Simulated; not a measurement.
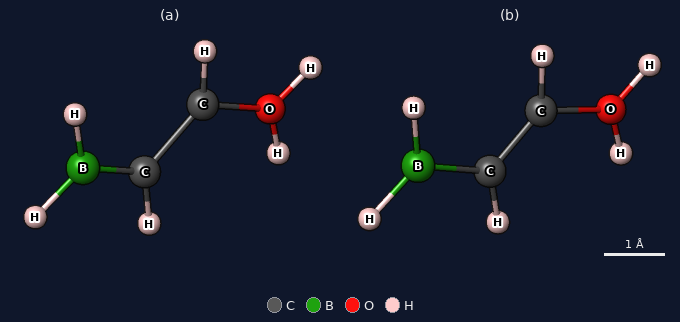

The structure of C₂H₆BO (charge +1) before (left) and after (right) a relaxation, at one scale.

A ball-and-stick model, seen at a tilt.



Method: RKS PBE-D4/def2-SVP. (force threshold 0.03 eV/Å; at most 250 steps)

Question: Summarise the run.

Answer: The energy falls by 160.5 kJ/mol in 5 geometry steps. The largest force component goes from 10 to 0.024 eV/Å. An H atom moves most after the best rigid fit: 0.18 Å. Largest moves by element: H 0.18 Å, B 0.12 Å, C 0.12 Å, O 0.02 Å. Among the contacts that change: B–C 1.345 → 1.576 Å, C–C 1.494 → 1.330 Å, B–H 1.150 → 1.211 Å, C–H 1.060 → 1.100 Å. Among the angles between lasting bonds that change: H–B–H 116.4° → 122.4°, B–C–H 118.6° → 122.4°, O–C–H 111.2° → 108.0°.

Cost: the run behind this (10 atoms in its input) took 9 s of wall time on 2 threads of Arm Neoverse V2. The host was shared with other jobs. The program was a development build.
